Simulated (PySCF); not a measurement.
**C$_{3}$H$_{2}$ClF (SMILES FC1(Cl)C=C1): density, localisation and related maps**

The calculation's input:

```
{"job": {"kind": "nmr", "xc": "PBE0", "basis": "pcSseg-1"}, "charge": 0, "multiplicity": 1}
F      1.181471    -0.709543     1.201987
C      0.612700    -0.170381     0.081534
Cl     1.855015     0.001330    -1.164483
C     -0.520507     0.759414     0.202872
C     -0.795942    -0.446907    -0.238705
H     -0.833241     1.737364     0.475925
H     -1.496162    -1.166372    -0.586206
```

Launched as:

```sh
OMP_NUM_THREADS=1 python probes_run.py task.json out
```

Geometry: GFN2-xTB.

All numbers below come from PBE0/pcSseg-1, SCF density, gas phase, non-relativistic (PySCF).

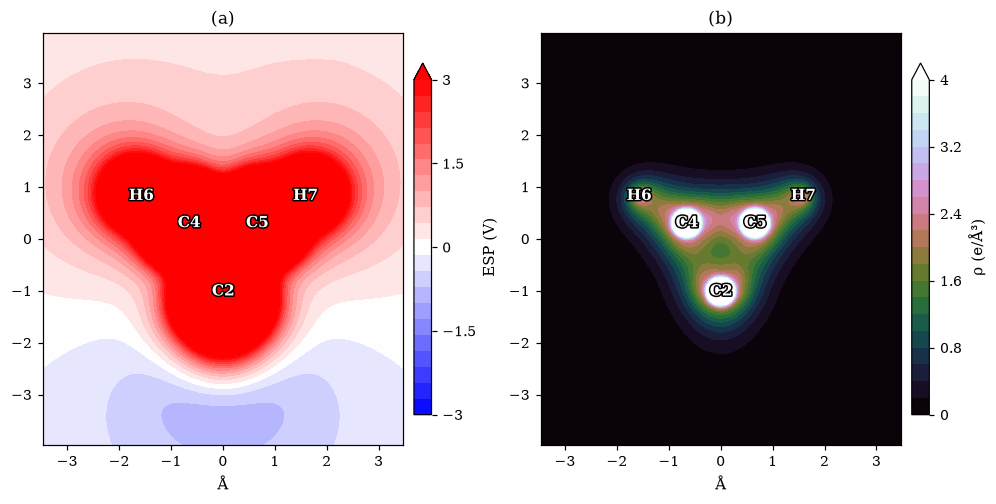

Figure 1. (a) molecular electrostatic potential; (b) electron density on the plane of atoms C2, C4 and C5.

**Describe what can be read from this map.**

- The section cuts through C and H sites.
- C–C (1.31 Å): ρ is about 2.2 e/Å³ halfway.
- C–H (1.06 Å): ρ is about 2.1 e/Å³ halfway.
- C–C (1.47 Å): the density is about 1.7 e/Å³ at the midpoint.
- In this plane, outside the dense part of the molecule, the potential is most negative (−0.9 V) near Cl3, which lies off the plane.

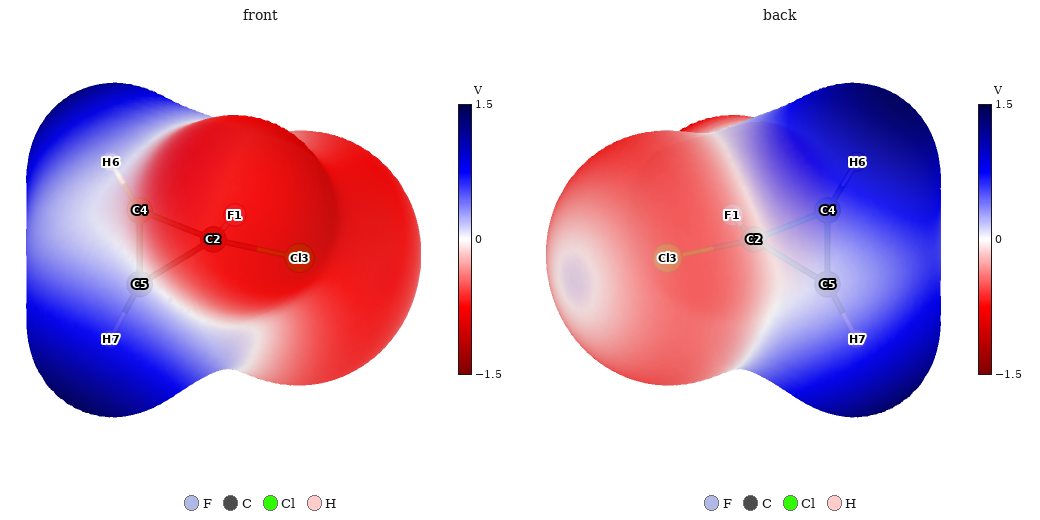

Figure 2. The electrostatic potential painted on the density surface at 0.001 e/bohr³, seen from the front and from behind; red is negative and blue positive.

**Describe the electrostatic potential map.**

The most negative region (about −1.0 V, or −23 kcal/mol for a unit charge) lies over F1, the most positive (about +1.4 V, or +32 kcal/mol for a unit charge) over H6 and H7.

**What dipole moment does the calculation give?**

Its dipole moment is 2.95 D.

The PBE0/pcSseg-1 NMR shielding run behind this (7 atoms in its input) took 11 s on one thread of Intel Xeon Platinum 8259CL, with a peak memory of 0.45 GiB. The host was shared with other jobs.
